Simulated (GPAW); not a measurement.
# Alpha-In2S3 ferroelectric layer monolayer: work function by functional and basis

Aim: the work function of both faces of alpha-In2S3 ferroelectric layer monolayer, and its spread over functionals and bases. Where a layer proves gapped, the work function hangs on where the smearing puts the Fermi level, and the band edges take its place.

Main program and level: GPAW 26.7.0; GPAW, PAW setups; layer in a repeated cell with vacuum, relaxation of atoms and in-plane cell, in the first sound run; inputs show where later runs differ.

## 1. The structure

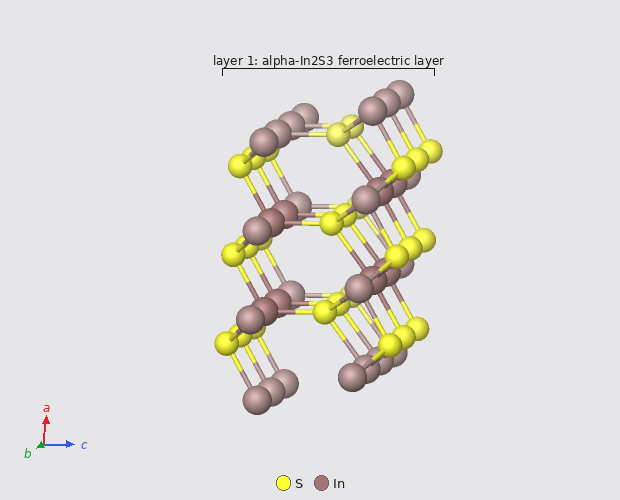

The cell as given, from the side, with the c axis across the page (sulfur yellow, indium brown). 2×2×1 cells are drawn. Some periodic images of atoms are drawn too.

The cell holds 5 atoms: 3 S and 2 In. Cell: a = 3.940 Å, b = 3.940 Å, c = 20.625 Å, α = 90.0°, β = 90.0°, γ = 120.0°. Vacuum lies along c.

## 2. Relaxing the atoms

The atoms are relaxed first, since the surface dipole, and with it the work function, follows the positions of the outer layers.

Contents of run.py:

```python
import json
import numpy as np
from ase import Atoms
from ase.filters import FrechetCellFilter
from ase.optimize import BFGS
from gpaw import GPAW, PW

slab = Atoms(
    ['S', 'In', 'S', 'In', 'S'],
    positions=[
        [0.00000, 0.00000, 7.00000],
        [-0.00000, 2.27476, 8.23837],
        [-0.00000, 2.27476, 10.70837],
        [1.97000, 1.13738, 12.37507],
        [0.00000, 0.00000, 13.62507]],
    cell=[[3.94, 0.0, 0.0], [-1.97, 3.41214, 0.0], [0.0, 0.0, 20.6251]],
    pbc=[True, True, True])

slab.calc = GPAW(mode=PW(600), xc='PBE', kpts={'size': (9, 9, 1), 'gamma': True},
                 occupations={'name': 'fermi-dirac', 'width': 0.05}, nbands='160%',
                 convergence={'density': 1e-05}, maxiter=200,
                 symmetry={'tolerance': 1e-3}, txt='slab.txt')
result = {}
# The in-plane cell is free; stress needs a cell that repeats along all three vectors
path = []
opt = BFGS(FrechetCellFilter(slab, mask=[1, 1, 0, 0, 0, 1]), maxstep=0.2)
opt.attach(lambda: path.append((slab.get_potential_energy(), slab.positions.tolist(), slab.get_forces().tolist())))
result['relaxed'] = bool(opt.run(fmax=0.02, steps=45))
result['path'] = path
result['cell'] = slab.cell.tolist()
print('in-plane lattice', slab.cell.cellpar().round(4)[[0, 1, 5]])
energy = slab.get_potential_energy()
fermi = slab.calc.get_fermi_level()
v = slab.calc.get_electrostatic_potential().mean((0, 1)) - fermi
n = slab.calc.get_pseudo_density().mean((0, 1))
L = slab.cell[2, 2]
z = np.arange(len(v)) * L / len(v)
low, high = slab.positions[:, 2].min(), slab.positions[:, 2].max()
below, above = np.interp([low - 4.8, high + 4.8], z, v)
slopes = [np.interp(x, z, np.gradient(v, z)) for x in (low - 4.8, high + 4.8)]
eps = np.array([[slab.calc.get_eigenvalues(k, s) for k in range(len(slab.calc.get_ibz_k_points()))]
                for s in range(slab.calc.get_number_of_spins())]) - fermi
top, bottom = eps[eps < 0].max(), eps[eps > 0].min()
dipole = slab.get_dipole_moment()[2]
print(f'energy {energy:.4f} eV, Fermi level {fermi:.4f} eV, dipole {dipole:.5f} e A')
print(f'potential 4.8 A off the faces, from the Fermi level: lower {below:.4f} eV, upper {above:.4f} eV')
print(f'slope of the potential there: lower {slopes[0]:.5f}, upper {slopes[1]:.5f} eV/A')
print(f'nearest levels on the mesh: {top:.4f} and {bottom:.4f} eV')
print('magnetic moment', round(slab.get_magnetic_moment(), 3))
result.update(energy=energy, fermi=fermi, dipole=dipole, below=below, above=above, slopes=slopes, edges=[top, bottom],
              z=z.tolist(), v=v.tolist(), n=n.tolist(), positions=slab.positions.tolist(),
              forces=slab.get_forces(apply_constraint=False).tolist(), moments=slab.get_magnetic_moments().tolist())
json.dump(result, open('result.json', 'w'))
```

Run with:

```console
$ OMP_NUM_THREADS=1 OPENBLAS_NUM_THREADS=1 python run.py
```

What it wrote:

```text
Step          Energy          fmax
BFGS:    0      -20.511171        0.684819
BFGS:    1      -20.522898        0.603132
BFGS:    2      -20.563578        0.398806
BFGS:    3      -20.567181        0.332743
BFGS:    4      -20.578348        0.263997
BFGS:    5      -20.579563        0.202423
BFGS:    6      -20.582395        0.093941
BFGS:    7      -20.582764        0.079391
BFGS:    8      -20.584124        0.067028
BFGS:    9      -20.584492        0.045657
BFGS:   10      -20.584835        0.043061
BFGS:   11      -20.585112        0.043214
BFGS:   12      -20.585450        0.033905
BFGS:   13      -20.585579        0.013223
in-plane lattice [  3.9219   3.9219 120.    ]
energy -20.5856 eV, Fermi level -1.0270 eV, dipole -0.17233 e A
potential 4.8 A off the faces, from the Fermi level: lower 5.4176 eV, upper 5.9445 eV
slope of the potential there: lower -0.11354, upper -0.11345 eV/A
nearest levels on the mesh: -0.6672 and 0.5282 eV
magnetic moment 0.0
```

Elapsed: 18 min, on 1 thread of Arm Neoverse V1, shared host; peak memory 0.48 GiB.

Numbers from this step:

```
dipole along the normal                    : -0.1723 e·Å
levels nearest the Fermi level on the mesh : -0.6672, 0.5282 eV from the Fermi level
```

The electrostatic potential energy of an electron (without an applied field's), less the Fermi level, planar mean oscillates, so the rows of the table below give means over windows of 1.72 Å about each position, cut where the curve ends. Its maxima inside the range that stand out by 2 % of the span (Å: eV): 7.6: -8.72, 9.7: 2.61, 11.4: -1.62, 13.0: -6.40, 15.7: 6.20. Its minima: 7.2: -13.0, 8.3: -14.1, 10.7: -10.2, 12.3: -12.8, 13.5: -11.4.

Table of electrostatic potential energy of an electron (without an applied field's), less the Fermi level, planar mean by z; means over each step:

```
z (Å)  electrostatic potential energy of an electron (without an applied field's), less the Fermi level, planar mean (eV)
 0.86                                                                                                                5.59
 2.58                                                                                                                5.39
 4.30                                                                                                                5.18
 6.02                                                                                                                2.23
 7.74                                                                                                               -11.4
 9.46                                                                                                              -0.653
11.18                                                                                                               -5.58
12.90                                                                                                               -9.69
14.62                                                                                                                3.40
16.34                                                                                                                6.15
18.06                                                                                                                5.97
19.78                                                                                                                5.78
```

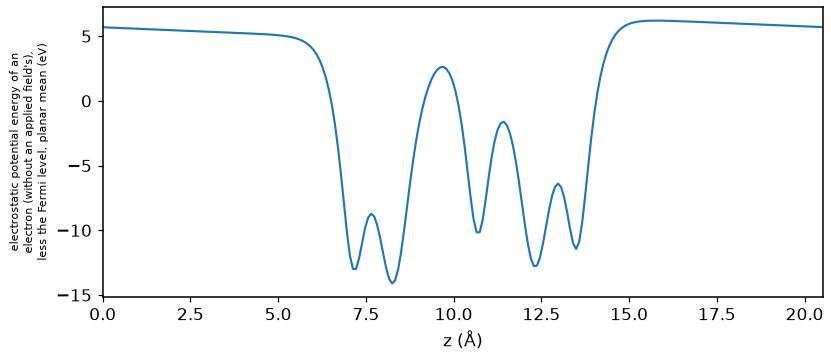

Electrostatic potential energy of an electron (without an applied field's), less the Fermi level, planar mean, plotted against z.

Table of pseudo valence density, planar mean by z:

```
z (Å)  pseudo valence density, planar mean (e/Å³)
    2                                           0
    4                                      1.1e-4
    6                                      0.0561
    8                                       0.784
   10                                       0.196
   12                                       0.641
   14                                       0.255
   16                                      9.3e-4
   18                                      2.3e-6
```

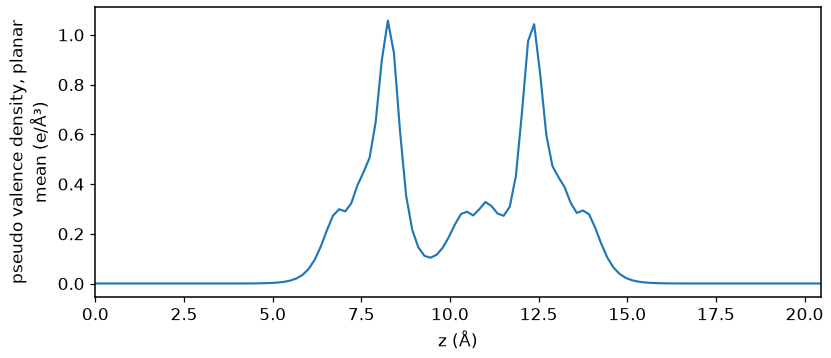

Pseudo valence density, planar mean against z.

The relaxation lowered the energy of the cell by 0.0744 eV (energies extrapolated to zero smearing; the optimiser's log prints free energies). The largest force left on a free atom is 0.013 eV/Å.

## 3. Plane waves, PBE

The work function is the vacuum plateau of the electrostatic potential less the Fermi level; a dipole layer lets the two faces have plateaus of their own.

This step: GPAW, PAW setups; slab in vacuum (GPAW 26.7.0).

The cell differs from the one that the last finished run ended in (c 20.625 → 20.383 Å).

Edit run.py of step 2 so:

```diff
@@ -3,4 +3,2 @@
 from ase import Atoms
-from ase.filters import FrechetCellFilter
-from ase.optimize import BFGS
 from gpaw import GPAW, PW
@@ -11,22 +9,15 @@
         [0.00000, 0.00000, 7.00000],
-        [-0.00000, 2.27476, 8.23837],
-        [-0.00000, 2.27476, 10.70837],
-        [1.97000, 1.13738, 12.37507],
-        [0.00000, 0.00000, 13.62507]],
-    cell=[[3.94, 0.0, 0.0], [-1.97, 3.41214, 0.0], [0.0, 0.0, 20.6251]],
-    pbc=[True, True, True])
+        [-0.00000, 2.26430, 8.14287],
+        [-0.00000, 2.26430, 10.55249],
+        [1.96095, 1.13215, 12.17722],
+        [0.00000, 0.00000, 13.38311]],
+    cell=[[3.92189, 0.0, 0.0], [-1.96095, 3.39646, 0.0], [0.0, 0.0, 20.3831]],
+    pbc=[True, True, False])
 
-slab.calc = GPAW(mode=PW(600), xc='PBE', kpts={'size': (9, 9, 1), 'gamma': True},
+slab.calc = GPAW(mode=PW(400), xc='PBE', kpts={'size': (9, 9, 1), 'gamma': True},
                  occupations={'name': 'fermi-dirac', 'width': 0.05}, nbands='160%',
                  convergence={'density': 1e-05}, maxiter=200,
+                 poissonsolver={'dipolelayer': 'xy'},
                  symmetry={'tolerance': 1e-3}, txt='slab.txt')
 result = {}
-# The in-plane cell is free; stress needs a cell that repeats along all three vectors
-path = []
-opt = BFGS(FrechetCellFilter(slab, mask=[1, 1, 0, 0, 0, 1]), maxstep=0.2)
-opt.attach(lambda: path.append((slab.get_potential_energy(), slab.positions.tolist(), slab.get_forces().tolist())))
-result['relaxed'] = bool(opt.run(fmax=0.02, steps=45))
-result['path'] = path
-result['cell'] = slab.cell.tolist()
-print('in-plane lattice', slab.cell.cellpar().round(4)[[0, 1, 5]])
 energy = slab.get_potential_energy()
```

What it wrote:

```text
energy -20.2506 eV, Fermi level -0.9734 eV, dipole -0.10722 e A
potential 4.8 A off the faces, from the Fermi level: lower 4.9559 eV, upper 6.4101 eV
slope of the potential there: lower -0.00012, upper 0.00009 eV/A
nearest levels on the mesh: -0.6440 and 0.5061 eV
magnetic moment 0.0
```

The job ended after 46 s (1 thread; peak memory 0.23 GiB).

Numbers from this step:

```
dipole along the normal                    : -0.1072 e·Å
levels nearest the Fermi level on the mesh : -0.6440, 0.5061 eV from the Fermi level
upper work function                        : 6.410 eV
lower work function                        : 4.956 eV
upper ionisation energy                    : 7.054 eV
```

The electrostatic potential energy of an electron (without an applied field's), less the Fermi level, planar mean oscillates, so the rows of the table below give means over windows of 1.7 Å about each position, cut where the curve ends. Its maxima inside the range that stand out by 2 % of the span (Å: eV): 7.5: -8.76, 9.6: 2.63, 11.3: -1.61, 12.8: -6.37, 19.2: 6.41. Its minima: 7.0: -13.1, 8.1: -14.0, 10.5: -10.1, 12.2: -12.8, 13.4: -11.4.

The electrostatic potential energy of an electron (without an applied field's), less the Fermi level, planar mean by z; means over each step:

```
z (Å)  electrostatic potential energy of an electron (without an applied field's), less the Fermi level, planar mean (eV)
 0.85                                                                                                                5.04
 2.55                                                                                                                4.96
 4.25                                                                                                                4.94
 5.95                                                                                                                1.64
 7.65                                                                                                               -11.5
 9.35                                                                                                              -0.505
11.05                                                                                                               -5.58
12.75                                                                                                               -9.68
14.45                                                                                                                3.26
16.15                                                                                                                6.39
17.85                                                                                                                6.41
19.55                                                                                                                6.37
```

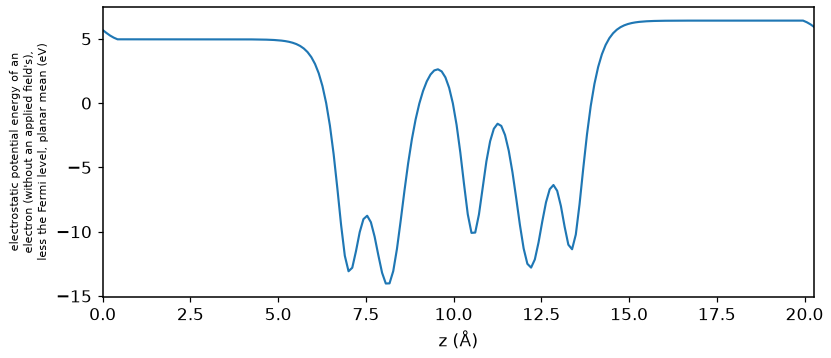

Electrostatic potential energy of an electron (without an applied field's), less the Fermi level, planar mean against z.

Pseudo valence density, planar mean against z:

```
z (Å)  pseudo valence density, planar mean (e/Å³)
    3                                      9.4e-6
    4                                      1.9e-4
    5                                     0.00410
    6                                      0.0861
    7                                       0.300
    8                                       0.953
    9                                       0.144
   10                                       0.235
   11                                       0.313
   12                                       0.855
   13                                       0.409
   14                                       0.208
   15                                      0.0134
   16                                      6.0e-4
   17                                      2.8e-5
```

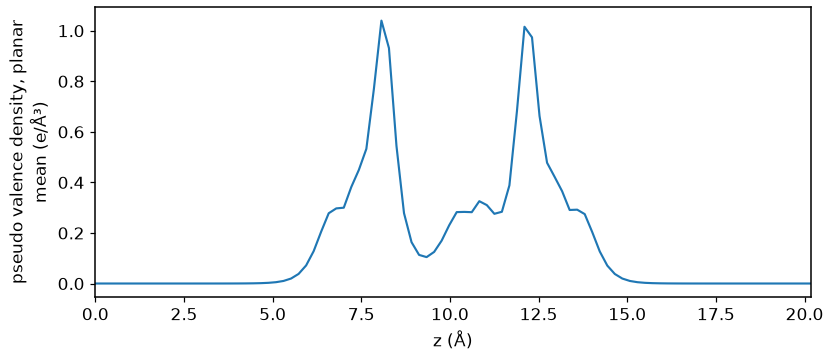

Pseudo valence density, planar mean, plotted against z.

The layer is gapped, so the Fermi level lies somewhere inside the gap, set by smearing and numerics, and these work functions are no property of the material; the band edges below the vacuum level are. The potential is flat to 1.2e-4 eV/Å where it is read, so the vacuum is wide enough.

## 4. OptPBE vdW: xc = "optPBE-vdW"

The same geometry under optPBE-vdW, to see how far the functional moves the levels against the vacuum (the van der Waals functionals take revPBE setups).

Edit run.py of step 3 so:

```diff
@@ -16,3 +16,3 @@
 
-slab.calc = GPAW(mode=PW(400), xc='PBE', kpts={'size': (9, 9, 1), 'gamma': True},
+slab.calc = GPAW(mode=PW(400), xc='optPBE-vdW', kpts={'size': (9, 9, 1), 'gamma': True},
                  occupations={'name': 'fermi-dirac', 'width': 0.05}, nbands='160%',
```

What it wrote:

```text
energy -66.8677 eV, Fermi level -1.1163 eV, dipole -0.10802 e A
potential 4.8 A off the faces, from the Fermi level: lower 5.1753 eV, upper 6.6404 eV
slope of the potential there: lower -0.00014, upper 0.00011 eV/A
nearest levels on the mesh: -0.6472 and 0.5126 eV
magnetic moment 0.0
```

Run time: 62 s. Hardware: 1 thread; peak memory 0.42 GiB.

This step gave:

```yaml
dipole_along_the_normal: -0.1080 e·Å
levels_nearest_the_fermi_level_on_the_mesh: -0.6472, 0.5126 eV from the Fermi level
upper_work_function: 6.640 eV
lower_work_function: 5.175 eV
upper_ionisation_energy: 7.288 eV
```

The electrostatic potential energy of an electron (without an applied field's), less the Fermi level, planar mean oscillates, so the rows of the table below give means over windows of 1.7 Å about each position, cut where the curve ends. Its maxima inside the range that stand out by 2 % of the span (Å: eV): 7.5: -8.72, 9.6: 2.64, 11.3: -1.62, 12.8: -6.35, 18.8: 6.64. Its minima: 7.0: -13.0, 8.1: -14.0, 10.5: -10.0, 12.2: -12.8, 13.4: -11.3.

The electrostatic potential energy of an electron (without an applied field's), less the Fermi level, planar mean by z; means over each step:

```
z (Å)  electrostatic potential energy of an electron (without an applied field's), less the Fermi level, planar mean (eV)
 0.85                                                                                                                5.26
 2.55                                                                                                                5.18
 4.25                                                                                                                5.15
 5.95                                                                                                                1.78
 7.65                                                                                                               -11.4
 9.35                                                                                                              -0.492
11.05                                                                                                               -5.57
12.75                                                                                                               -9.66
14.45                                                                                                                3.42
16.15                                                                                                                6.62
17.85                                                                                                                6.64
19.55                                                                                                                6.60
```

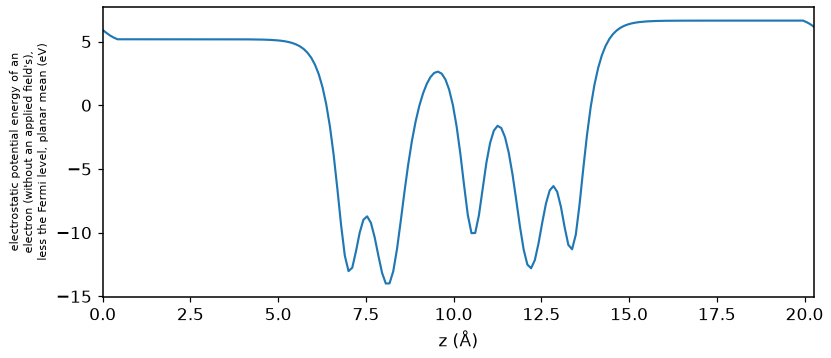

Electrostatic potential energy of an electron (without an applied field's), less the Fermi level, planar mean against z.

The pseudo valence density, planar mean by z:

```
z (Å)  pseudo valence density, planar mean (e/Å³)
    3                                      1.3e-5
    4                                      2.4e-4
    5                                     0.00441
    6                                      0.0861
    7                                       0.299
    8                                       0.954
    9                                       0.143
   10                                       0.236
   11                                       0.313
   12                                       0.854
   13                                       0.409
   14                                       0.208
   15                                      0.0138
   16                                      7.2e-4
   17                                      3.8e-5
```

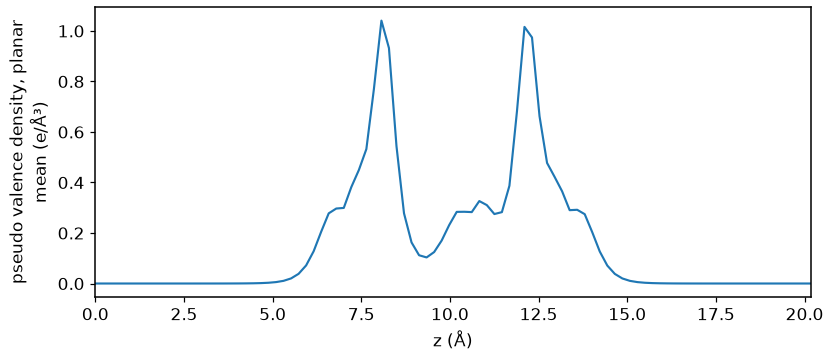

Pseudo valence density, planar mean against z.

Force by atom:

```
atom  x (eV/Å)  y (eV/Å)  z (eV/Å)   size
  S1     0.000     0.000    -0.211  0.211
 In2     0.000     0.000     0.033  0.033
  S3     0.000     0.000    -0.017  0.017
 In4     0.000     0.000    -0.010  0.010
  S5     0.000     0.000     0.205  0.205
```

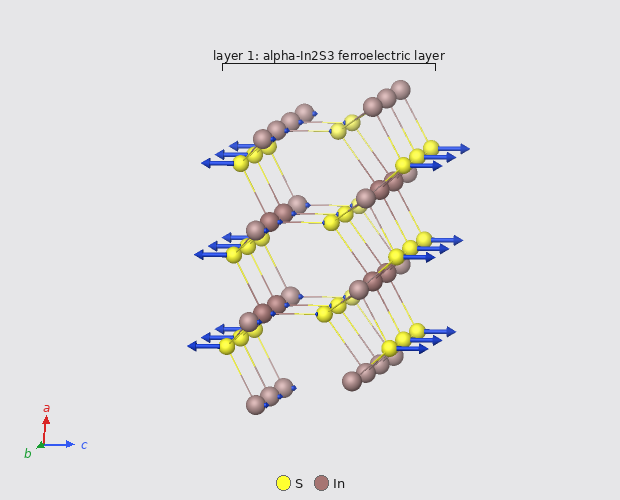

Force as arrows, the longest 0.211 eV/Å. 2×2×1 cells are drawn. Some periodic images of atoms are drawn too.

The highest filled level lies 0.647 eV under the Fermi level, so the ionisation energy from the upper face is 6.640 + 0.647 = 7.288 eV, against 7.054 eV in the base run.

## 5. Self-consistent run: xc = "vdW-DF2"

The same geometry under vdW-DF2, to see how far the functional moves the levels against the vacuum (the van der Waals functionals take revPBE setups).

Edit run.py of step 4 so:

```diff
@@ -16,3 +16,3 @@
 
-slab.calc = GPAW(mode=PW(400), xc='optPBE-vdW', kpts={'size': (9, 9, 1), 'gamma': True},
+slab.calc = GPAW(mode=PW(400), xc='vdW-DF2', kpts={'size': (9, 9, 1), 'gamma': True},
                  occupations={'name': 'fermi-dirac', 'width': 0.05}, nbands='160%',
```

What it wrote:

```text
energy -296.2732 eV, Fermi level -1.2533 eV, dipole -0.10496 e A
potential 4.8 A off the faces, from the Fermi level: lower 5.3971 eV, upper 6.8207 eV
slope of the potential there: lower -0.00019, upper 0.00014 eV/A
nearest levels on the mesh: -0.6051 and 0.4727 eV
magnetic moment 0.0
```

It took 62 s on 1 thread; peak memory 0.42 GiB.

Numbers from this step:

- dipole along the normal: -0.1050 e·Å
- levels nearest the Fermi level on the mesh: -0.6051, 0.4727 eV from the Fermi level
- upper work function: 6.821 eV
- lower work function: 5.397 eV
- upper ionisation energy: 7.426 eV

The highest filled level lies 0.605 eV under the Fermi level, so the ionisation energy from the upper face is 6.821 + 0.605 = 7.426 eV, against 7.054 eV in the base run.

(Part 1 of 2 ends here.)

[Logs are printed without paths, hosts, clocks, repeated set-up lines and the standing remarks that a program may print on its own settings, such as how far it seeks lower states.]

[Hosts, paths, dates, database ids (printed as entryN), source tags and the programs' standing remarks are cut or masked in the printed files.]
